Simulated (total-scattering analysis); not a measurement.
# Cooling Mg: from the melt to an amorphous solid

Here are three simulated samples of Mg that differ in temperature. The method: classical molecular dynamics, EAM Mg potential (Sun et al., Phys. Rev. B 73, 024116 (2006)). Each curve is an average over some 8 ps. The melt was made from a random start and cooled at 50 K/ps.

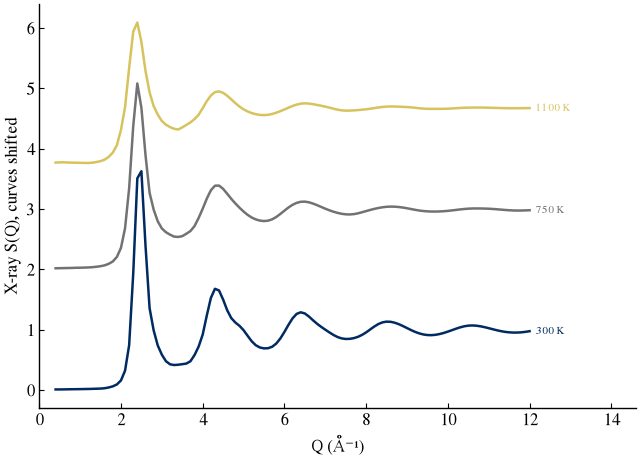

| temperature (K) | density (g/cm³) | highest peak of S(Q) (Å⁻¹) | S there |
| --- | --- | --- | --- |
| 300 | 1.73 | 2.46 | 3.82 |
| 750 | 1.63 | 2.41 | 3.10 |
| 1100 | 1.49 | 2.38 | 2.43 |

On cooling from 1100 to 300 K the highest peak of S(Q) grows from 2.43 to 3.82: the colder the sample, the sharper its local order. The hottest sample is 14.3 % less dense than the coldest. At 300 K the atoms hardly diffuse any more, yet the curve still looks like a liquid's: broad waves and no sharp lines. That is what marks an amorphous solid. So fast a quench leaves no time for crystals; at ordinary rates they may well form.

Run time: 52 s on 1 thread of Arm Neoverse V2, shared host (LAMMPS, dynamics of 34095 steps in all, Mg, 1000 atoms).
